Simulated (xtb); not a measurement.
# Frequency calculation, with input and output: Si₂NH₇S

- system: Si₂NH₇S
- method: GFN2-xTB (xtb 6.7.1)

The geometry was optimised with GFN2-xTB.

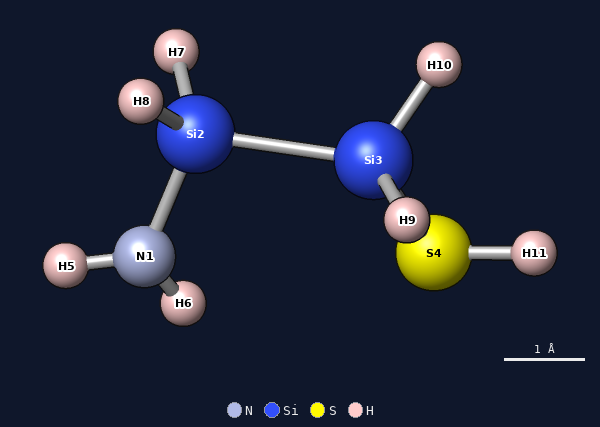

The structure (ball-and-stick view, seen at a tilt; atoms are numbered from 1 in the order of the input).

**Summary**

- outcome: converged
- electrons treated: 26
- total energy: −13.225644 hartree
- dispersion energy: −0.007775 hartree
- basis functions: 41
- HOMO: −10.10 eV
- LUMO: −5.72 eV
- zero-point energy: 0.066856 hartree
- dipole moment: 2.04 D
- wavenumbers, lowest and highest: 23 and 3498 cm⁻¹
- hardware: 1 thread of Intel Xeon @ 2.50GHz (Skylake/Cascade Lake), 189 GiB of memory available, shared host
- wall time: 1.3 s
- peak memory: 0.072 GiB

**Notes**

Settings chosen away from the usual ones: method = gfn2-xtb; task = frequencies; x = {"symmetry_threshold": 0.1}; geo = {"prev": "A"}.

**Input (struc.xyz)**
```
11

N     -1.013596     1.666071     0.046463
Si     0.275942     0.941533    -0.831128
Si     0.841913    -0.960259     0.337665
S     -0.992481    -2.044072     0.750797
H     -1.373151     2.563331    -0.237002
H     -1.766958     1.086603     0.382242
H     -0.019818     0.646890    -2.246080
H      1.352818     1.934081    -0.812644
H      1.466233    -0.816865     1.654373
H      1.667930    -1.928806    -0.387040
H     -0.438832    -3.088517     1.342344
```

**File xtb.inp**
```
$chrg 0
$spin 0
$symmetry
   desy=0.1
$end
```

Run as:
```bash
xtb struc.xyz --input xtb.inp --gfn 2 --hess | tee struc.out
```

**What the program printed**
```
* xtb version 6.7.1
   ID    Z sym.   atoms
    1    7 N      1
    2   14 Si     2, 3
    3   16 S      4
    4    1 H      5-11

           -------------------------------------------------
          |                Calculation Setup                |
           -------------------------------------------------

          program call               : xtb struc.xyz --input xtb.inp --gfn 2 --hess
          coordinate file            : struc.xyz
          omp threads                :                     1

           -------------------------------------------------
          |                 G F N 2 - x T B                 |
           -------------------------------------------------

      * Hamiltonian:
        H0-scaling (s, p, d)           1.850000    2.230000    2.230000
        zeta-weighting                 0.500000
      * Dispersion:
        s8                             2.700000
        a1                             0.520000
        a2                             5.000000
        s9                             5.000000
      * Repulsion:
        kExp                           1.500000    1.000000
        rExp                           1.000000
      * Coulomb:
        alpha                          2.000000
        third order                    shell-resolved
        anisotropic                    true
        a3                             3.000000
        a5                             4.000000
        cn-shift                       1.200000
        cn-exp                         4.000000
        max-rad                        5.000000

          ...................................................
          :                      SETUP                      :
          :.................................................:
          :  # basis functions                  41          :
          :  # atomic orbitals                  38          :
          :  # shells                           18          :
          :  # electrons                        26          :
          :  max. iterations                   250          :
          :  Hamiltonian                  GFN2-xTB          :
          :  restarted?                      false          :
          :  GBSA solvation                  false          :
          :  PC potential                    false          :
          :  electronic temp.          300.0000000     K    :
          :  accuracy                    1.0000000          :
          :  -> integral cutoff          0.2500000E+02      :
          :  -> integral neglect         0.1000000E-07      :
          :  -> SCF convergence          0.1000000E-05 Eh   :
          :  -> wf. convergence          0.1000000E-03 e    :
          :  Broyden damping             0.4000000          :
          :  net charge                          0          :
          :  unpaired electrons                  0          :
          ...................................................

 iter      E             dE          RMSdq      gap      omega  full diag
   1    -13.2459352 -0.132459E+02  0.725E+00    4.34       0.0  T
   2    -13.3338854 -0.879502E-01  0.335E+00    4.16       1.0  T
   3    -13.3371302 -0.324481E-02  0.244E+00    4.44       1.0  T
   4    -13.3406513 -0.352114E-02  0.106E+00    4.34       1.0  T
   5    -13.3404645  0.186807E-03  0.560E-01    4.42       1.0  T
   6    -13.3410738 -0.609300E-03  0.251E-01    4.40       1.0  T
   7    -13.3411534 -0.796286E-04  0.668E-02    4.37       1.0  T
   8    -13.3411513  0.217403E-05  0.422E-02    4.39       1.0  T
   9    -13.3411552 -0.392045E-05  0.116E-02    4.38       2.6  T
  10    -13.3411552 -0.256349E-07  0.395E-03    4.38       7.6  T
  11    -13.3411552 -0.169588E-07  0.231E-03    4.38      13.0  T
  12    -13.3411552 -0.215086E-08  0.128E-03    4.38      23.5  T
  13    -13.3411552 -0.934135E-09  0.340E-04    4.38      88.7  T
  14    -13.3411552 -0.254184E-09  0.184E-04    4.38     164.3  T

   *** convergence criteria satisfied after 14 iterations ***

         #    Occupation            Energy/Eh            Energy/eV
      -------------------------------------------------------------
         1        2.0000           -0.7691864             -20.9306
       ...           ...                  ...                  ...
         7        2.0000           -0.4659909             -12.6803
         8        2.0000           -0.4410241             -12.0009
         9        2.0000           -0.4325290             -11.7697
        10        2.0000           -0.4115927             -11.2000
        11        2.0000           -0.3952554             -10.7554
        12        2.0000           -0.3749021             -10.2016
        13        2.0000           -0.3712616             -10.1025 (HOMO)
        14                         -0.2103911              -5.7250 (LUMO)
        15                         -0.2062091              -5.6112
        16                         -0.1811778              -4.9301
        17                         -0.1723169              -4.6890
        18                         -0.1472379              -4.0065
       ...                                ...                  ...
        38                          0.8701306              23.6775
      -------------------------------------------------------------
                  HL-Gap            0.1608704 Eh            4.3775 eV
             Fermi-level           -0.2908263 Eh           -7.9138 eV

 SCC (total)                   0 d,  0 h,  0 min,  0.025 sec
 SCC setup                      ...        0 min,  0.000 sec (  0.739%)
 Dispersion                     ...        0 min,  0.000 sec (  0.398%)
 classical contributions        ...        0 min,  0.000 sec (  0.151%)
 integral evaluation            ...        0 min,  0.003 sec ( 13.798%)
 iterations                     ...        0 min,  0.014 sec ( 56.434%)
 molecular gradient             ...        0 min,  0.007 sec ( 27.371%)
 printout                       ...        0 min,  0.000 sec (  0.920%)

         :::::::::::::::::::::::::::::::::::::::::::::::::::::
         ::                     SUMMARY                     ::
         :::::::::::::::::::::::::::::::::::::::::::::::::::::
         :: total energy             -13.225644307723 Eh    ::
         :: gradient norm              0.000045560135 Eh/a0 ::
         :: HOMO-LUMO gap              4.377506927151 eV    ::
         ::.................................................::
         :: SCC energy               -13.341141018530 Eh    ::
         :: -> isotropic ES            0.037976779446 Eh    ::
         :: -> anisotropic ES          0.002623331608 Eh    ::
         :: -> anisotropic XC          0.003483648445 Eh    ::
         :: -> dispersion             -0.007775363573 Eh    ::
         :: repulsion energy           0.115496710806 Eh    ::
         :: add. restraining           0.000000000000 Eh    ::
         :: total charge              -0.000000000000 e     ::
         :::::::::::::::::::::::::::::::::::::::::::::::::::::

           -------------------------------------------------
          |                Numerical Hessian                |
           -------------------------------------------------
step length          :   0.00500
SCC accuracy         :   0.30000
Hessian scale factor :   1.00000
frozen atoms in %    :   0.00000    0
RMS gradient         :   0.00005
estimated CPU  time      0.02 min

writing file <hessian>.

 projected vibrational frequencies (cm⁻¹)
eigval :       -0.00    -0.00    -0.00    -0.00     0.00     0.00
eigval :       23.44    91.58   140.66   178.48   238.16   374.64
eigval :      416.49   464.59   516.78   520.92   573.95   580.88
eigval :      649.22   673.05   714.95   807.75   816.67   846.60
eigval :      904.48  1523.16  2135.85  2223.84  2236.81  2247.83
eigval :     2482.90  3464.76  3497.98
           -------------------------------------------------
          |                Property Printout                |
           -------------------------------------------------

    * Orbital Energies and Occupations

         #    Occupation            Energy/Eh            Energy/eV
      -------------------------------------------------------------
         1        2.0000           -0.7691855             -20.9306
         2        2.0000           -0.7024806             -19.1155
         3        2.0000           -0.6446003             -17.5405
         4        2.0000           -0.5811063             -15.8127
         5        2.0000           -0.5183869             -14.1060
         6        2.0000           -0.4824566             -13.1283
         7        2.0000           -0.4659908             -12.6803
         8        2.0000           -0.4410236             -12.0009
         9        2.0000           -0.4325286             -11.7697
        10        2.0000           -0.4115926             -11.2000
        11        2.0000           -0.3952555             -10.7555
        12        2.0000           -0.3749014             -10.2016
        13        2.0000           -0.3712618             -10.1025 (HOMO)
        14                         -0.2103903              -5.7250 (LUMO)
        15                         -0.2062081              -5.6112
        16                         -0.1811768              -4.9301
        17                         -0.1723165              -4.6890
        18                         -0.1472373              -4.0065
        19                         -0.1380440              -3.7564
        20                         -0.1203585              -3.2751
        21                         -0.0688657              -1.8739
        22                         -0.0560753              -1.5259
        23                         -0.0449137              -1.2222
        24                         -0.0131699              -0.3584
       ...                                ...                  ...
        38                          0.8701313              23.6775
      -------------------------------------------------------------
                  HL-Gap            0.1608715 Eh            4.3775 eV
             Fermi-level           -0.2908260 Eh           -7.9138 eV

     #   Z          covCN         q      C6AA      α(0)
     1   7 N        2.541    -0.404    30.512     8.203
     2  14 Si       3.600     0.404   100.517    19.256
     3  14 Si       3.654     0.413    99.659    19.138
     4  16 S        1.796    -0.457   161.439    21.386
     5   1 H        0.861     0.150     1.403     1.856
     6   1 H        0.861     0.159     1.343     1.815
     7   1 H        0.915    -0.099     5.534     3.679
     8   1 H        0.918    -0.124     6.489     3.984
     9   1 H        0.918    -0.089     5.187     3.562
    10   1 H        0.918    -0.107     5.831     3.777
    11   1 H        0.923     0.155     1.355     1.821

 Mol. C6AA /au·bohr⁶  :       2606.332932
 Mol. C8AA /au·bohr⁸  :     107550.316398
 Mol. α(0) /au        :         88.477433

Wiberg/Mayer (AO) data.
largest (>0.10) Wiberg bond orders for each atom

 ---------------------------------------------------------------------------
     #   Z sym  total        # sym  WBO       # sym  WBO       # sym  WBO
 ---------------------------------------------------------------------------
     1   7 N    3.212 --     2 Si   1.190     5 H    0.967     6 H    0.964
     2  14 Si   3.867 --     1 N    1.190     8 H    0.889     7 H    0.881
                             3 Si   0.804
     3  14 Si   3.641 --     4 S    0.947    10 H    0.893     9 H    0.891
                             2 Si   0.804
     4  16 S    2.001 --    11 H    0.960     3 Si   0.947
     5   1 H    0.977 --     1 N    0.967
     6   1 H    0.975 --     1 N    0.964
     7   1 H    0.990 --     2 Si   0.881
     8   1 H    0.984 --     2 Si   0.889
     9   1 H    0.992 --     3 Si   0.891
    10   1 H    0.988 --     3 Si   0.893
    11   1 H    0.976 --     4 S    0.960
 ---------------------------------------------------------------------------

Topologies differ in total number of bonds
Writing topology from bond orders to xtbtopo.mol

molecular dipole:
Molecule has no symmetry elements
It seems to be the C1 point group
                 x           y           z       tot (Debye)
 q only:        0.552       0.559      -0.200
   full:        0.514       0.569      -0.236       2.039
molecular quadrupole (traceless):
                xx          xy          yy          xz          yz          zz
 q only:        0.289      -5.173      -0.521       1.179      -0.378       0.231
  q+dip:       -1.191      -8.054       0.129       2.383      -0.729       1.061
   full:       -0.244      -7.646       1.087       1.832      -1.918      -0.842

           -------------------------------------------------
          |               Frequency Printout                |
           -------------------------------------------------
 projected vibrational frequencies (cm⁻¹)
eigval :       -0.00    -0.00    -0.00    -0.00     0.00     0.00
eigval :       23.44    91.58   140.66   178.48   238.16   374.64
eigval :      416.49   464.59   516.78   520.92   573.95   580.88
eigval :      649.22   673.05   714.95   807.75   816.67   846.60
eigval :      904.48  1523.16  2135.85  2223.84  2236.81  2247.83
eigval :     2482.90  3464.76  3497.98
 reduced masses (amu)
   1: 21.20   2: 23.03   3: 20.44   4: 26.79   5: 26.38   6: 25.43   7: 17.21   8: 21.57
   9:  2.68  10: 18.89  11:  2.12  12:  4.61  13: 21.04  14:  9.72  15: 20.80  16:  9.94
  17:  2.55  18:  2.27  19:  1.99  20:  3.08  21:  4.29  22:  2.10  23:  2.61  24:  4.05
  25: 17.68  26:  2.36  27:  1.91  28:  2.12  29:  1.80  30:  1.64  31:  1.95  32:  1.54
  33:  2.11
 IR intensities (km·mol⁻¹)
   1:  0.42   2:  0.11   3:  0.06   4:  0.61   5:  0.27   6:  0.02   7:  3.68   8:  3.94
   9: 25.56  10:  6.84  11: 13.37  12: 41.72  13: 49.77  14:  3.95  15: 43.80  16:145.38
  17: 30.87  18: 39.50  19:335.32  20:313.19  21:177.55  22:268.10  23:122.31  24:163.56
  25:116.70  26: 55.90  27:271.13  28:443.70  29:345.25  30:153.74  31: 92.25  32:  2.28
  33:  2.61
 Raman intensities (Ä⁴*amu⁻¹)
   1:  0.00   2:  0.00   3:  0.00   4:  0.00   5:  0.00   6:  0.00   7:  0.00   8:  0.00
   9:  0.00  10:  0.00  11:  0.00  12:  0.00  13:  0.00  14:  0.00  15:  0.00  16:  0.00
  17:  0.00  18:  0.00  19:  0.00  20:  0.00  21:  0.00  22:  0.00  23:  0.00  24:  0.00
  25:  0.00  26:  0.00  27:  0.00  28:  0.00  29:  0.00  30:  0.00  31:  0.00  32:  0.00
  33:  0.00
 output can be read by thermo (or use thermo option).
 writing <g98.out> molden fake output.
 recommended (thermochemical) frequency scaling factor: 1.0
           -------------------------------------------------
          |             Thermodynamic Functions             |
           -------------------------------------------------

c1  symmetry found (for desy threshold:  0.10E+00) used in thermo

          ...................................................
          :                      SETUP                      :
          :.................................................:
          :  # frequencies                          27      :
          :  # imaginary freq.                       0      :
          :  linear?                             false      :
          :  only rotor calc.                    false      :
          :  symmetry                               c1      :
          :  rotational number                       1      :
          :  scaling factor                  1.0000000      :
          :  rotor cutoff                   50.0000000 cm⁻¹ :
          :  imag. cutoff                  -20.0000000 cm⁻¹ :
          :.................................................:

    mode    ω/cm⁻¹     T·S(HO)/kcal·mol⁻¹    T·S(FR)/kcal·mol⁻¹   T·S(vib)
   ------------------------------------------------------------------------
       1     23.44    -1.88394 (  4.61%)    -1.28005 ( 95.39%)    -1.30789
       2     91.58    -1.08112 ( 91.84%)    -0.87705 (  8.16%)    -1.06446
       3    140.66    -0.83328 ( 98.43%)    -0.74999 (  1.57%)    -0.83197
       4    178.48    -0.69894 ( 99.39%)    -0.67948 (  0.61%)    -0.69882
       5    238.16    -0.54162 ( 99.81%)    -0.59406 (  0.19%)    -0.54172
   ------------------------------------------------------------------------

   temp. (K)  partition function   enthalpy   heat capacity  entropy
                                   cal/mol     cal/K/mol   cal/K/mol   J/K/mol
 298.15  VIB   338.                 3569.313     22.359     21.552
         ROT  0.232E+06              888.752      2.981     27.534
         INT  0.785E+08             4458.065     25.340     49.085
         TR   0.111E+28             1481.254      4.968     39.965
         TOT                        5939.3194    30.3085    89.0502   372.5859

       T/K    H(0)-H(T)+PV         H(T)/Eh          T*S/Eh         G(T)/Eh
   ------------------------------------------------------------------------
    298.15    0.946491E-02    0.763210E-01    0.423106E-01    0.340104E-01
   ------------------------------------------------------------------------

         :::::::::::::::::::::::::::::::::::::::::::::::::::::
         ::                  THERMODYNAMIC                  ::
         :::::::::::::::::::::::::::::::::::::::::::::::::::::
         :: total free energy         -13.191633945830 Eh   ::
         ::.................................................::
         :: total energy              -13.225644307788 Eh   ::
         :: zero point energy           0.066856059121 Eh   ::
         :: G(RRHO) w/o ZPVE           -0.032845697164 Eh   ::
         :: G(RRHO) contrib.            0.034010361958 Eh   ::
         :::::::::::::::::::::::::::::::::::::::::::::::::::::

           -------------------------------------------------
          | TOTAL ENERGY              -13.225644307788 Eh   |
          | TOTAL ENTHALPY            -13.149323340724 Eh   |
          | TOTAL FREE ENERGY         -13.191633945830 Eh   |
          | GRADIENT NORM               0.000045529473 Eh/α |
          | HOMO-LUMO GAP               4.377537138801 eV   |
           -------------------------------------------------

------------------------------------------------------------------------
------------------------------------------------------------------------
 total:
 *  cpu-time:     0 d,  0 h,  0 min,  1.159 sec
 * ratio c/w:     0.996 speedup
 SCF:
 *  cpu-time:     0 d,  0 h,  0 min,  0.025 sec
 * ratio c/w:     0.990 speedup
 analytical hessian:
 *  cpu-time:     0 d,  0 h,  0 min,  1.106 sec
 * ratio c/w:     0.996 speedup
```

**Standard error**
```
normal termination of xtb
```

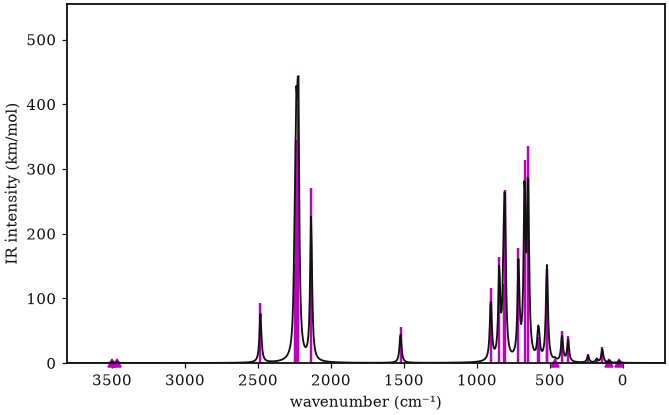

Harmonic infrared spectrum, unscaled: sticks (degenerate modes added up, dark ones marked on the axis) with a Lorentzian envelope of 16 cm⁻¹ full width, scaled to the tallest stick. 27 modes from 23 to 3498 cm⁻¹, none imaginary. The strongest line is at 2224 cm⁻¹ (444 km/mol).
